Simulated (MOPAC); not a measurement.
**NbN2H4OF (SMILES [NH2][Nb]([NH2])(=[O])[F]): PM6-DH2X**

What is the adiabatic ionisation energy of NbN2H4OF at PM6-DH2X? 

Program for the calculation: MOPAC 23.2.5.

**1. The structure to begin with**

NbN2H4OF: 9 atoms, total charge 0, spin state singlet. As SMILES, `[NH2][Nb]([NH2])(=[O])[F]`. All atoms were displaced at random from a relaxed shape. The run starts from this shape.

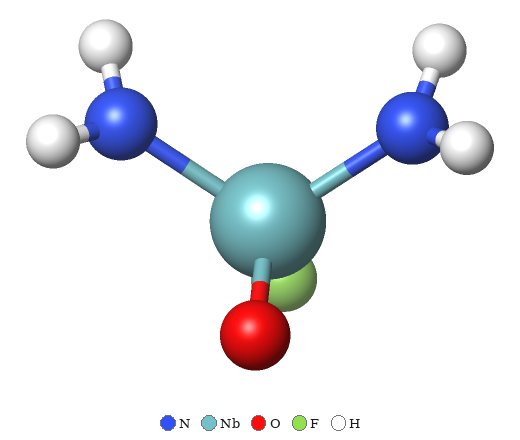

The structure, seen from a chosen angle (nitrogen blue, niobium teal, oxygen red, fluorine green, hydrogen white).

**2. A geometry optimisation at PM6-DH2X**

The input, calc.mop:

```
CYCLES=300 MULLIK GRADIENTS DISP GNORM=0.01 PM6-DH2X AUX(PRECISION=9) THREADS=1
PM6-DH2X optimise
[NH2][Nb]([NH2])(=[O])[F]
N     -1.339823    -0.978746    -0.242810
Nb     0.394947    -0.108821    -0.528727
N      0.859741     1.093287     0.956240
O      1.566285    -1.350101    -0.558638
F      0.351580     0.886795    -2.140314
H     -1.480716    -1.952981    -0.164346
H     -2.216961    -0.485180    -0.117184
H      0.300419     1.885759     1.266880
H      1.658583     0.964036     1.561055
```

The run is started by

```console
$ mopac calc.mop
```

calc.out:

```text
MOPAC v23.2.5
PM6-DH2X CALCULATION RESULTS

 *  PM6-DH2X   - CORRECT DISPERSION, HALOGEN AND HYDROGEN BOND TERMS USING PM6-DH2X
 *  THREADS=1  - MULTI-THREADING NOT USED
 *  CYCLES=    - DO A MAXIMUM OF 300 STEPS
 *  GNORM      - EXIT WHEN GRADIENT NORM DROPS BELOW 0.010
 *  AUX        - OUTPUT AUXILIARY INFORMATION
 *  GRADIENTS  - ALL GRADIENTS TO BE PRINTED
 *  DISP       - PRINT DISPERSION AND HYDROGEN BOND ENERGIES
 *  MULLIK     - THE MULLIKEN ANALYSIS TO BE PERFORMED
CYCLES=300 MULLIK GRADIENTS DISP GNORM=0.01 PM6-DH2X AUX(PRECISION=9) THREADS=1
 PM6-DH2X optimise
 [NH2][Nb]([NH2])(=[O])[F]
   ATOM   CHEMICAL          X               Y               Z
  NUMBER   SYMBOL      (ANGSTROMS)     (ANGSTROMS)     (ANGSTROMS)

     1       N         -1.33982300  *  -0.97874600  *  -0.24281000  *
     2      Nb          0.39494700  *  -0.10882100  *  -0.52872700  *
     3       N          0.85974100  *   1.09328700  *   0.95624000  *
     4       O          1.56628500  *  -1.35010100  *  -0.55863800  *
     5       F          0.35158000  *   0.88679500  *  -2.14031400  *
     6       H         -1.48071600  *  -1.95298100  *  -0.16434600  *
     7       H         -2.21696100  *  -0.48518000  *  -0.11718400  *
     8       H          0.30041900  *   1.88575900  *   1.26688000  *
     9       H          1.65858300  *   0.96403600  *   1.56105500  *

          CARTESIAN COORDINATES

    NO.       ATOM           X           Y           Z

     1         N         -1.3398     -0.9787     -0.2428
     2        Nb          0.3949     -0.1088     -0.5287
     3         N          0.8597      1.0933      0.9562
     4         O          1.5663     -1.3501     -0.5586
     5         F          0.3516      0.8868     -2.1403
     6         H         -1.4807     -1.9530     -0.1643
     7         H         -2.2170     -0.4852     -0.1172
     8         H          0.3004      1.8858      1.2669
     9         H          1.6586      0.9640      1.5611

           Empirical Formula: H4 N2 O Nb F  =     9 atoms

      MOLECULAR POINT GROUP   :   Cs

      RHF CALCULATION, NO. OF DOUBLY OCCUPIED LEVELS = 16

          Geometry optimization using EF

          *********************************************
          *                                           *
          *                 WARNING                   *
          *                                           *
          *********************************************

          Dispersion parameters missing for Niobium

          *********************************************
          *                                           *
          *              END OF WARNING               *
          *                                           *
          *********************************************

          DIAGONAL MATRIX USED AS START HESSIAN

 CYCLE:     1 TIME:   0.016 TIME LEFT:  2.00D  GRAD.:    64.626 HEAT: -119.3923
 CYCLE:     2 TIME:   0.008 TIME LEFT:  2.00D  GRAD.:    19.894 HEAT: -120.8453
 CYCLE:     3 TIME:   0.008 TIME LEFT:  2.00D  GRAD.:    16.089 HEAT: -120.9979
 CYCLE:     4 TIME:   0.008 TIME LEFT:  2.00D  GRAD.:    19.900 HEAT: -121.0917
 CYCLE:     5 TIME:   0.000 TIME LEFT:  2.00D  GRAD.:    14.625 HEAT: -121.2164
 CYCLE:     6 TIME:   0.008 TIME LEFT:  2.00D  GRAD.:    13.326 HEAT: -121.2586
 CYCLE:     7 TIME:   0.000 TIME LEFT:  2.00D  GRAD.:     4.742 HEAT: -121.3236
 CYCLE:     8 TIME:   0.008 TIME LEFT:  2.00D  GRAD.:     4.478 HEAT: -121.3706
 CYCLE:     9 TIME:   0.000 TIME LEFT:  2.00D  GRAD.:     3.549 HEAT: -121.3999
 CYCLE:    10 TIME:   0.008 TIME LEFT:  2.00D  GRAD.:     2.941 HEAT: -121.4287
 CYCLE:    11 TIME:   0.000 TIME LEFT:  2.00D  GRAD.:     3.171 HEAT: -121.4587
 CYCLE:    12 TIME:   0.008 TIME LEFT:  2.00D  GRAD.:     3.090 HEAT: -121.4837
 CYCLE:    13 TIME:   0.008 TIME LEFT:  2.00D  GRAD.:     2.320 HEAT: -121.4914
 CYCLE:    14 TIME:   0.000 TIME LEFT:  2.00D  GRAD.:     1.552 HEAT: -121.4963
 CYCLE:    15 TIME:   0.008 TIME LEFT:  2.00D  GRAD.:     1.302 HEAT: -121.5021
 CYCLE:    16 TIME:   0.000 TIME LEFT:  2.00D  GRAD.:     1.375 HEAT: -121.5057
 CYCLE:    17 TIME:   0.008 TIME LEFT:  2.00D  GRAD.:     1.538 HEAT: -121.5132
 CYCLE:    18 TIME:   0.008 TIME LEFT:  2.00D  GRAD.:     0.940 HEAT: -121.5155
 CYCLE:    19 TIME:   0.000 TIME LEFT:  2.00D  GRAD.:     0.804 HEAT: -121.5175
 CYCLE:    20 TIME:   0.008 TIME LEFT:  2.00D  GRAD.:     0.580 HEAT: -121.5183
 CYCLE:    21 TIME:   0.000 TIME LEFT:  2.00D  GRAD.:     0.645 HEAT: -121.5202
 CYCLE:    22 TIME:   0.008 TIME LEFT:  2.00D  GRAD.:     0.444 HEAT: -121.5208
 CYCLE:    23 TIME:   0.000 TIME LEFT:  2.00D  GRAD.:     0.494 HEAT: -121.5214
 CYCLE:    24 TIME:   0.008 TIME LEFT:  2.00D  GRAD.:     0.400 HEAT: -121.5217
 CYCLE:    25 TIME:   0.000 TIME LEFT:  2.00D  GRAD.:     0.473 HEAT: -121.5226
 CYCLE:    26 TIME:   0.008 TIME LEFT:  2.00D  GRAD.:     0.263 HEAT: -121.5229
 CYCLE:    27 TIME:   0.008 TIME LEFT:  2.00D  GRAD.:     0.200 HEAT: -121.5231
 CYCLE:    28 TIME:   0.000 TIME LEFT:  2.00D  GRAD.:     0.230 HEAT: -121.5233
 CYCLE:    29 TIME:   0.000 TIME LEFT:  2.00D  GRAD.:     0.225 HEAT: -121.5234
 CYCLE:    30 TIME:   0.008 TIME LEFT:  2.00D  GRAD.:     0.210 HEAT: -121.5236
 CYCLE:    31 TIME:   0.008 TIME LEFT:  2.00D  GRAD.:     0.170 HEAT: -121.5237
 CYCLE:    32 TIME:   0.000 TIME LEFT:  2.00D  GRAD.:     0.288 HEAT: -121.5238
 CYCLE:    33 TIME:   0.000 TIME LEFT:  2.00D  GRAD.:     0.180 HEAT: -121.5239
 CYCLE:    34 TIME:   0.008 TIME LEFT:  2.00D  GRAD.:     0.124 HEAT: -121.5239
 CYCLE:    35 TIME:   0.000 TIME LEFT:  2.00D  GRAD.:     0.118 HEAT: -121.5240
 CYCLE:    36 TIME:   0.008 TIME LEFT:  2.00D  GRAD.:     0.139 HEAT: -121.5241
 CYCLE:    37 TIME:   0.008 TIME LEFT:  2.00D  GRAD.:     0.141 HEAT: -121.5241
 CYCLE:    38 TIME:   0.000 TIME LEFT:  2.00D  GRAD.:     0.139 HEAT: -121.5242
 CYCLE:    39 TIME:   0.008 TIME LEFT:  2.00D  GRAD.:     0.128 HEAT: -121.5242
 CYCLE:    40 TIME:   0.000 TIME LEFT:  2.00D  GRAD.:     0.095 HEAT: -121.5243
 CYCLE:    41 TIME:   0.008 TIME LEFT:  2.00D  GRAD.:     0.081 HEAT: -121.5242
 CYCLE:    42 TIME:   0.000 TIME LEFT:  2.00D  GRAD.:     0.060 HEAT: -121.5243
 CYCLE:    43 TIME:   0.008 TIME LEFT:  2.00D  GRAD.:     0.050 HEAT: -121.5243
 CYCLE:    44 TIME:   0.000 TIME LEFT:  2.00D  GRAD.:     0.054 HEAT: -121.5243
 CYCLE:    45 TIME:   0.008 TIME LEFT:  2.00D  GRAD.:     0.067 HEAT: -121.5243
 CYCLE:    46 TIME:   0.000 TIME LEFT:  2.00D  GRAD.:     0.055 HEAT: -121.5243
 CYCLE:    47 TIME:   0.008 TIME LEFT:  2.00D  GRAD.:     0.027 HEAT: -121.5244
 CYCLE:    48 TIME:   0.000 TIME LEFT:  2.00D  GRAD.:     0.024 HEAT: -121.5244
 CYCLE:    49 TIME:   0.008 TIME LEFT:  2.00D  GRAD.:     0.022 HEAT: -121.5244
 CYCLE:    50 TIME:   0.000 TIME LEFT:  2.00D  GRAD.:     0.031 HEAT: -121.5244
 CYCLE:    51 TIME:   0.008 TIME LEFT:  2.00D  GRAD.:     0.018 HEAT: -121.5244
 CYCLE:    52 TIME:   0.000 TIME LEFT:  2.00D  GRAD.:     0.016 HEAT: -121.5244
 CYCLE:    53 TIME:   0.008 TIME LEFT:  2.00D  GRAD.:     0.015 HEAT: -121.5244
 CYCLE:    54 TIME:   0.000 TIME LEFT:  2.00D  GRAD.:     0.015 HEAT: -121.5244
 CYCLE:    55 TIME:   0.008 TIME LEFT:  2.00D  GRAD.:     0.014 HEAT: -121.5244
 CYCLE:    56 TIME:   0.000 TIME LEFT:  2.00D  GRAD.:     0.015 HEAT: -121.5244
 CYCLE:    57 TIME:   0.008 TIME LEFT:  2.00D  GRAD.:     0.015 HEAT: -121.5244
 CYCLE:    58 TIME:   0.000 TIME LEFT:  2.00D  GRAD.:     0.019 HEAT: -121.5244

 HEAT OF FORMATION IS ESSENTIALLY STATIONARY

 -------------------------------------------------------------------------------
 CYCLES=300 MULLIK GRADIENTS DISP GNORM=0.01 PM6-DH2X AUX(PRECISION=9) THREADS=1
 PM6-DH2X optimise
 [NH2][Nb]([NH2])(=[O])[F]

     GEOMETRY OPTIMISED USING EIGENVECTOR FOLLOWING (EF).
     SCF FIELD WAS ACHIEVED

                              PM6-DH2X CALCULATION

          FINAL HEAT OF FORMATION =       -121.52436 KCAL/MOL =    -508.45791 KJ/MOL

          TOTAL ENERGY            =     -29757.80286 KCAL/MOL = ELECTRONIC ENERGY + CORE-CORE REPULSION
          ENERGY OF ATOMS         =      29637.05605 KCAL/MOL
                              SUM =       -120.74681 KCAL/MOL
          DISPERSION ENERGY       =         -0.77755 KCAL/MOL
                              SUM =       -121.52436 KCAL/MOL = FINAL HEAT OF FORMATION

          TOTAL ENERGY            =      -1290.42047 EV
          ELECTRONIC ENERGY       =      -3436.76147 EV
          CORE-CORE REPULSION     =       2146.34101 EV
          COSMO AREA              =        147.25 SQUARE ANGSTROMS
          COSMO VOLUME            =        161.51 CUBIC ANGSTROMS

          GRADIENT NORM           =          0.01915          =       0.00638 PER ATOM
          IONIZATION POTENTIAL    =          9.615193 EV
          HOMO LUMO ENERGIES (EV) =         -9.615  0.789
          NO. OF FILLED LEVELS    =         16
          MOLECULAR WEIGHT        =        159.9492         POINT GROUP:  Cs

          MOLECULAR DIMENSIONS (Angstroms)

            Atom       Atom       Distance
            H     9    H     6     4.76823
            H     8    O     4     3.45733
            F     5    H     6     3.09672

          SCF CALCULATIONS        =         63

          WALL-CLOCK TIME         =      0.266 SECONDS
          COMPUTATION TIME        =      0.203 SECONDS

       FINAL  POINT  AND  DERIVATIVES

   PARAMETER     ATOM    TYPE            VALUE        GRADIENT
      1          1  N    CARTESIAN X    -1.382771     -0.001841  KCAL/ANGSTROM
      2          1  N    CARTESIAN Y    -1.005463     -0.001416  KCAL/ANGSTROM
      3          1  N    CARTESIAN Z    -0.281007     -0.003543  KCAL/ANGSTROM
      4          2 Nb    CARTESIAN X     0.373136     -0.000415  KCAL/ANGSTROM
      5          2 Nb    CARTESIAN Y    -0.100826      0.002825  KCAL/ANGSTROM
      6          2 Nb    CARTESIAN Z    -0.498525      0.000375  KCAL/ANGSTROM
      7          3  N    CARTESIAN X     0.902996     -0.006643  KCAL/ANGSTROM
      8          3  N    CARTESIAN Y     1.131821     -0.006143  KCAL/ANGSTROM
      9          3  N    CARTESIAN Z     0.967572      0.006229  KCAL/ANGSTROM
     10          4  O    CARTESIAN X     1.573067      0.003359  KCAL/ANGSTROM
     11          4  O    CARTESIAN Y    -1.338113      0.003660  KCAL/ANGSTROM
     12          4  O    CARTESIAN Z    -0.578833     -0.005903  KCAL/ANGSTROM
     13          5  F    CARTESIAN X     0.386161     -0.005202  KCAL/ANGSTROM
     14          5  F    CARTESIAN Y     0.862760      0.006861  KCAL/ANGSTROM
     15          5  F    CARTESIAN Z    -2.171770      0.005460  KCAL/ANGSTROM
     16          6  H    CARTESIAN X    -1.504437      0.002519  KCAL/ANGSTROM
     17          6  H    CARTESIAN Y    -1.997080     -0.000406  KCAL/ANGSTROM
     18          6  H    CARTESIAN Z    -0.248644     -0.000226  KCAL/ANGSTROM
     19          7  H    CARTESIAN X    -2.214238      0.002637  KCAL/ANGSTROM
     20          7  H    CARTESIAN Y    -0.507379     -0.002264  KCAL/ANGSTROM
     21          7  H    CARTESIAN Z    -0.031463     -0.001332  KCAL/ANGSTROM
     22          8  H    CARTESIAN X     0.280731      0.001788  KCAL/ANGSTROM
     23          8  H    CARTESIAN Y     1.824320     -0.004062  KCAL/ANGSTROM
     24          8  H    CARTESIAN Z     1.334980     -0.000891  KCAL/ANGSTROM
     25          9  H    CARTESIAN X     1.730377      0.003803  KCAL/ANGSTROM
     26          9  H    CARTESIAN Y     1.027546      0.000950  KCAL/ANGSTROM
     27          9  H    CARTESIAN Z     1.518738     -0.000158  KCAL/ANGSTROM

   ATOM   CHEMICAL          X               Y               Z
  NUMBER   SYMBOL      (ANGSTROMS)     (ANGSTROMS)     (ANGSTROMS)

     1       N         -1.38277066  *  -1.00546318  *  -0.28100727  *
     2      Nb          0.37313586  *  -0.10082593  *  -0.49852459  *
     3       N          0.90299561  *   1.13182141  *   0.96757229  *
     4       O          1.57306666  *  -1.33811280  *  -0.57883256  *
     5       F          0.38616085  *   0.86276031  *  -2.17176974  *
     6       H         -1.50443698  *  -1.99708042  *  -0.24864448  *
     7       H         -2.21423807  *  -0.50737946  *  -0.03146335  *
     8       H          0.28073107  *   1.82432008  *   1.33497960  *
     9       H          1.73037650  *   1.02754601  *   1.51873807  *

                             CARTESIAN COORDINATES

   1    N       -1.382770665    -1.005463175    -0.281007270
   2   Nb        0.373135862    -0.100825934    -0.498524591
   3    N        0.902995613     1.131821413     0.967572291
   4    O        1.573066660    -1.338112795    -0.578832559
   5    F        0.386160846     0.862760310    -2.171769745
   6    H       -1.504436981    -1.997080419    -0.248644482
   7    H       -2.214238065    -0.507379462    -0.031463349
   8    H        0.280731069     1.824320077     1.334979600
   9    H        1.730376501     1.027546007     1.518738066

           Empirical Formula: H4 N2 O Nb F  =     9 atoms

      MOLECULAR POINT GROUP   :   Cs

                  EIGENVALUES
 -37.99986 -29.92850 -29.92493 -27.20258 -17.03730 -16.94839 -15.34369 -14.29713
 -14.09549 -13.60465 -13.44538 -11.99936 -11.92420 -11.63590 -10.26140  -9.61519
   0.78943   0.85315   1.54458   1.89912   2.07146   3.19638   4.23691   4.83381
   5.86158   6.06047   6.78235   7.09684   7.11526

              NET ATOMIC CHARGES AND DIPOLE CONTRIBUTIONS

  ATOM NO.   TYPE          CHARGE      No. of ELECS.   s-Pop       p-Pop       d-Pop
    1          N          -0.492668        5.4927     1.48140     4.01126
    2         Nb           0.780208        4.2198     0.64959     0.63993     2.93027
    3          N          -0.492752        5.4928     1.48162     4.01113
    4          O          -0.332161        6.3322     1.79232     4.53984
    5          F          -0.368425        7.3684     1.94827     5.42016
    6          H           0.230032        0.7700     0.76997
    7          H           0.222934        0.7771     0.77707
    8          H           0.222841        0.7772     0.77716
    9          H           0.229990        0.7700     0.77001
 DIPOLE           X         Y         Z       TOTAL
 POINT-CHG.    -2.481     0.269     4.072     4.776
 HYBRID        -0.726     0.669     0.181     1.004
 SUM           -3.207     0.937     4.253     5.408

          ATOMIC ORBITAL ELECTRON POPULATIONS

     Atom    s        px        py        pz      x^2-y^2     xz        z^2       yz        xy
    1  N   1.48140   1.22934   1.16585   1.61607
    2 Nb   0.64959   0.20276   0.19880   0.23837   0.60347   0.57243   0.57853   0.60979   0.56605
    3  N   1.48162   1.23843   1.37504   1.39766
    4  O   1.79232   1.51552   1.51153   1.51279
    5  F   1.94827   1.91815   1.82216   1.67984
    6  H   0.76997
    7  H   0.77707
    8  H   0.77716
    9  H   0.77001

           MULLIKEN POPULATION ANALYSIS

        MULLIKEN POPULATIONS AND CHARGES

      NO.  ATOM   POPULATION      CHARGE
        1    N     5.714681     -0.714681
        2   Nb     3.818036      1.181964
        3    N     5.714689     -0.714689
        4    O     6.395816     -0.395816
        5    F     7.396051     -0.396051
        6    H     0.735211      0.264789
        7    H     0.745076      0.254924
        8    H     0.745188      0.254812
        9    H     0.735253      0.264747

 *                    *
 * JOB ENDED NORMALLY *
 *                    *

 TOTAL JOB TIME:             0.27 SECONDS

 == MOPAC DONE ==
```

Run time: 0.3 s. Hardware: 1 thread of Arm Neoverse N1, shared host.

Step by step:

| step | energy from the first frame kept (eV) | largest force (eV/Å) |
| --- | --- | --- |
| 0 | 0.0000 | 1.4047 |
| 3 | -0.0737 | 0.5200 |
| 6 | -0.0838 | 0.1065 |
| 9 | -0.0883 | 0.0677 |
| 12 | -0.0910 | 0.0589 |
| 15 | -0.0916 | 0.0314 |
| 18 | -0.0922 | 0.0177 |
| 21 | -0.0923 | 0.0105 |
| 24 | -0.0924 | 0.0093 |
| 27 | -0.0924 | 0.0047 |
| 30 | -0.0924 | 0.0045 |
| 33 | -0.0924 | 0.0034 |
| 36 | -0.0924 | 0.0030 |
| 39 | -0.0925 | 0.0023 |
| 42 | -0.0925 | 0.0012 |
| 45 | -0.0925 | 0.0011 |
| 48 | -0.0925 | 0.0006 |
| 51 | -0.0925 | 0.0004 |
| 54 | -0.0925 | 0.0004 |
| 57 | -0.0925 | 0.0005 |

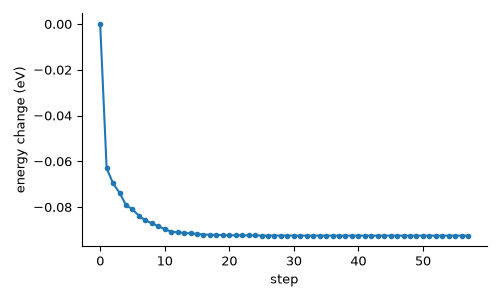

Energy along the run.

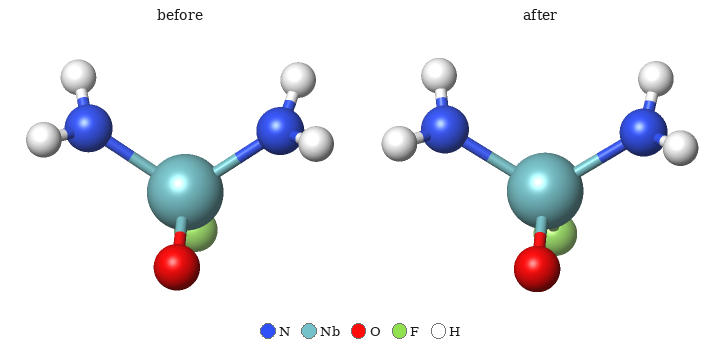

Before and after, at one scale.

After the run. Bond lengths: N1–Nb2 1.987 Å, Nb2–N3 1.987 Å, Nb2–O4 1.725 Å, Nb2–F5 1.931 Å, N1–H6 1.000 Å, N1–H7 1.001 Å, N3–H8 1.001 Å, N3–H9 1.000 Å. Some angles: N1–Nb2–N3 115.9°, N1–Nb2–O4 107.0°, N1–Nb2–F5 109.1°, N3–Nb2–O4 107.1°, N3–Nb2–F5 109.1°, O4–Nb2–F5 108.2°, Nb2–N1–H6 124.2°, Nb2–N1–H7 122.3°, Nb2–N3–H8 122.3°, Nb2–N3–H9 124.2°.

(Continued in part 2 of 2.)
